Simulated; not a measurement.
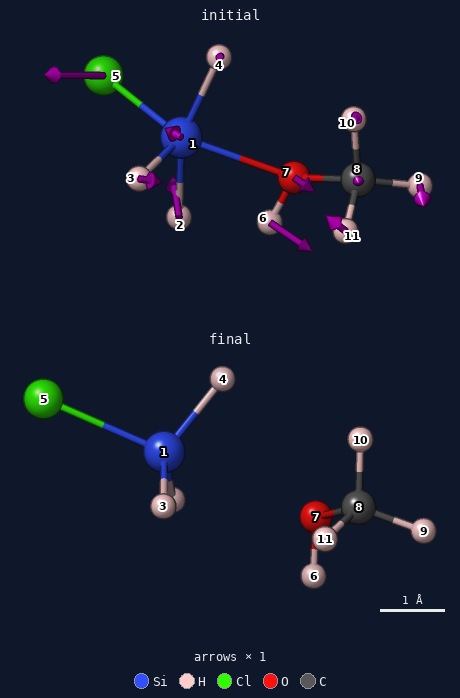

The structure of CH$_{7}$ClOSi (started from a transition state, displaced along its imaginary mode) before (top) and after (bottom) a relaxation, at one scale. The purple arrows give the displacements, at their true length.

A ball-and-stick model, seen at a tilt.

All numbers below come from RKS PBE0-D4/def2-TZVP.

The input:
```yaml
crystal:
  periodic: [false, false, false]
  atoms:
    - {symbol: Si, position_ang: [-0.460785, -0.514748, -1.149525]}
    - {symbol: H, position_ang: [0.993350, -0.353981, -1.659210]}
    - {symbol: H, position_ang: [-0.309988, -1.956778, -0.749123]}
    - {symbol: H, position_ang: [-1.754569, -0.125932, -0.412023]}
    - {symbol: Cl, position_ang: [-1.153940, -0.142596, -3.057695]}
    - {symbol: H, position_ang: [1.159146, 0.310318, -0.329642]}
    - {symbol: O, position_ang: [0.442522, 0.565970, 0.111849]}
    - {symbol: C, position_ang: [0.312502, 0.557268, 1.551879]}
    - {symbol: H, position_ang: [0.694468, 1.492192, 1.947349]}
    - {symbol: H, position_ang: [-0.755811, 0.467037, 1.770692]}
    - {symbol: H, position_ang: [0.833105, -0.298749, 1.975349]}
basis:
  gaussian: {orbitals: def2-TZVP}
hamiltonian: {xc: pbe0, dispersion: d4}
relax: {f_tol: 0.005, max_steps: 200}
```

Launched with:
```bash
dft run in.yaml --threads 4 --pin off --events-out ev --progress --plain --max-ram 9574MiB
```

Question: Summarise the run.

Answer: After 18 accepted moves (19 points after the start) the energy has fallen by 1.532 eV. The largest force component goes from 6.2 to 0.0027 eV/Å. The line search rejected the trial step at point 7 of the run, counted from 0. The atom that moves furthest after the best rigid fit is Cl5 (1.40 Å). By element the largest moves are Cl 1.40 Å, H 0.89 Å, O 0.43 Å, Si 0.39 Å, C 0.16 Å. Near-neighbour distances that change, for instance: Si1–H6 1.994 → 3.066 Å, Si1–O7 1.891 → 2.604 Å, H6–O7 0.880 → 0.960 Å, Si1–H2 1.549 → 1.477 Å. Bonds break: Si1–O7 (1.89 → 2.60 Å). Among the angles between lasting bonds that change: H2–Si1–H4 157.0° → 114.3°, H2–Si1–H3 95.3° → 113.4°, H6–O7–C8 124.8° → 109.1°. Among other motions, groups turn about O7–C8 by about 25°. Cost: 54 s on 4 threads of Arm Neoverse V1 (shared host).
